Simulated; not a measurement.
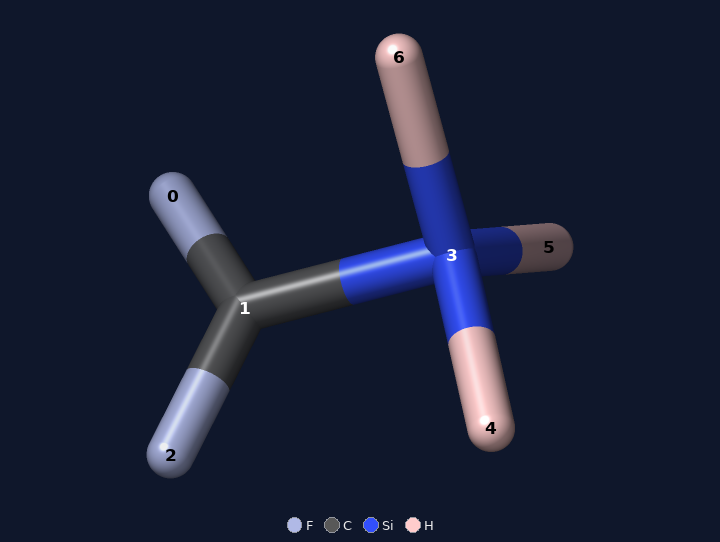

The picture shows the input geometry. Atoms are numbered from 0, in the order of the input.

Input:

```yaml
crystal:
  periodic: [false, false, false]
  atoms:
    - {symbol: F, position_ang: [1.215594, -0.769943, 1.055338]}
    - {symbol: C, position_ang: [0.171335, -0.751479, 0.351680]}
    - {symbol: F, position_ang: [-0.601266, -1.710459, 0.125641]}
    - {symbol: Si, position_ang: [-0.179876, 0.659235, -0.321889]}
    - {symbol: H, position_ang: [-1.526636, 0.277155, -1.032133]}
    - {symbol: H, position_ang: [-0.220282, 1.510307, 1.015536]}
    - {symbol: H, position_ang: [1.141132, 0.785184, -1.194172]}
basis:
  gaussian: {orbitals: def2-SVP}
total_charge: 1
hamiltonian: {xc: pbe, dispersion: d4}
relax: {f_tol: 0.03, max_steps: 250}
```

Command:

```sh
dft run in.yaml --threads 2 --pin off --events-out ev --progress --plain --max-ram 4352MiB
```

What the program printed (its end):

```
824 factors; their error is unknown
mean field -14369.36143884 eV, -528.0642929744 hartree, gradient 1.9e-5 eV, S^2 0.000000; 1 other end points of the search recorded, 0 dependent functions left out
the calculation of the forces begins
reference -14369.36146376 eV, -528.0642938903 hartree; 20, 20 occupied and 55, 55 virtual orbitals, 824 factors
Total energy: -14369.44701988 eV, -528.0674380195 hartree
Atom 0 at     1.202095    -1.075570     1.225281 Å, force    -0.007719     0.001702    -0.004390 eV/Å
Atom 1 at     0.218142    -0.930200     0.440450 Å, force     0.002778    -0.000065     0.003916 eV/Å
Atom 2 at    -0.413424    -2.007886     0.236668 Å, force     0.001149     0.005140    -0.003507 eV/Å
Atom 3 at    -0.231227     0.810502    -0.388731 Å, force     0.011136    -0.009912     0.005900 eV/Å
Atom 4 at    -1.524587     0.550437    -1.076974 Å, force    -0.003991    -0.002027     0.000559 eV/Å
Atom 5 at    -0.234405     1.692961     0.818099 Å, force    -0.003600     0.004912     0.002975 eV/Å
Atom 6 at     0.983407     0.959755    -1.254792 Å, force     0.000248     0.000251    -0.005454 eV/Å
Dipole moment:    -0.081947     0.314325    -0.148713 e Å
```

The run behind this (7 atoms in its input) needed 9 s (wall time) on 2 threads of Arm Neoverse V2. The host was shared, so the time is rough. The program was a development build.
